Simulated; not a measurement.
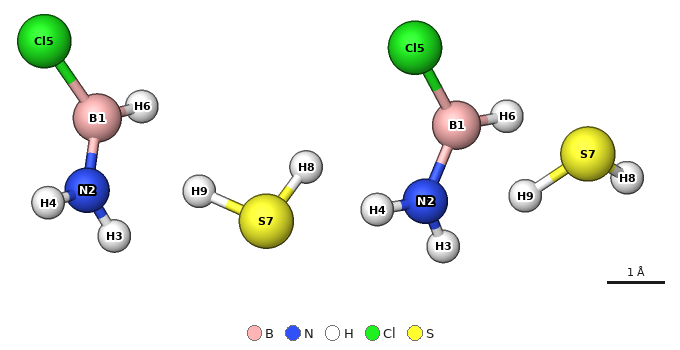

Two geometries of BNH₅SCl, drawn at one scale. One is the start of a relaxation, the other its converged end. The picture is a ball-and-stick view, seen at a tilt.

Level of theory: RKS PBE-D4/6-31G* in the program. (no spin polarisation; force threshold 0.03 eV/Å; at most 50 steps)

**Which one is relaxed?**

The left one is the relaxed one. The run was meant to prepare an end point of a later path (reaction) calculation, from a guessed geometry; whether the relaxed structure still is that end point isn't judged here. The atom that moves furthest after the best rigid fit is S7 (1.24 Å). Largest moves by element: S 1.24 Å, Cl 0.71 Å, H 0.64 Å, B 0.45 Å, N 0.20 Å. Some distances before and after: B1–N2 1.477 → 1.400 Å, S7–H9 1.384 → 1.364 Å, B1–Cl5 1.773 → 1.781 Å. After 21 accepted moves (24 points after the start) the energy has fallen by 20.5 kJ/mol. Largest force component: 2.2 eV/Å at the start, 0.026 eV/Å at the end. The line search rejected the trial steps at points 13, 15, 18 of the run, counted from 0. The forces were under the threshold at step 14 (counted from 0), but the run went on from there.

Limits of the set-up: the start holds two separate molecules, 2.3 Å apart at their closest, whose relative position is a soft coordinate.

Timing: the PBE-D4/6-31G* relaxation behind this (9 atoms in its input) took 57 s of wall time on one thread of AMD EPYC 7R43 (Zen 3), with a peak memory of 0.17 GiB. Command: `dft run input.yaml --threads 1 --pin off --max-ram 2048MiB --backend cpu --events-out ev --progress --plain --runs-dir out`. The host was shared, so the time is rough. The program was a development build.
